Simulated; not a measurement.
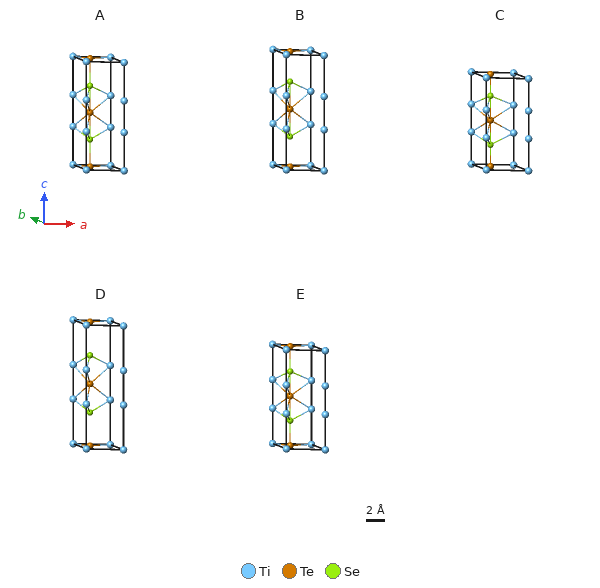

5 geometries from one relaxation of a crystal of Ti₃Te₂Se₂ (a generated structure, set up in P-6m2) (coarse preliminary run), in shuffled order. Style: ball-and-stick. Shown: the cell of the calculation, slightly off an axis.

All numbers below come from DFT PBE, scalar-relativistic, plane waves, PAW. Settings: plane-wave cutoff 420 eV; k-point mesh 6 × 6 × 2; occupations gaussian; smearing width 0.1 eV; collinear spin; cell and atoms relaxed; force threshold 0.04 eV/Å; at most 70 steps.

Q: Put them in the order of the run, from the start to the converged end.

A: C, E, A, B, D. They are steps 0, 2, 4, 10, 14, at +3.499 eV per cell of the calculation, +1.072 eV per cell of the calculation, +0.348 eV per cell of the calculation, +0.114 eV per cell of the calculation relative to the last. The largest moves relative to the cell, 0.48 Å, are those of Se atoms. Largest moves by element: Se 0.48 Å, Ti 0.17 Å. Te stays in place. The drawn cell changes as follows: a = b 4.754 → 4.184 Å (−12.0 %), c 10.350 → 13.910 Å (+34.4 %); the volume changes by +4.1 %. Among the contacts that change: Se–Te 2.427 → 3.743 Å, Ti–Ti 3.131 → 3.862 Å, Se–Te 2.748 → 3.212 Å, Te–Ti 2.745 → 2.416 Å. Bonds break: Se–Te (2.43 → 3.74 Å). Bond angles that change, for instance: Ti–Te–Ti 59.4° → 77.3°, Te–Ti–Te 97.6° → 85.1°, Ti–Te–Ti 97.6° → 85.1°. The space group stays P-6m2 (No. 187). After 12 accepted moves (14 points after the start) the energy has fallen by 3.499 eV per cell of the calculation. The largest force component goes from 3.4 to 0.0089 eV/Å. The pressure goes from 1.23 to 0.21 GPa. At 2 points the geometry stayed and the basis and grid were re-selected for the new cell (energy shift of 87.4 meV per cell of the calculation at most each time). Cost: 11 min on 1 thread of Intel(R) Xeon(R) Processor @ 2.70GHz, with other jobs on the host, peak memory 0.68 GiB.
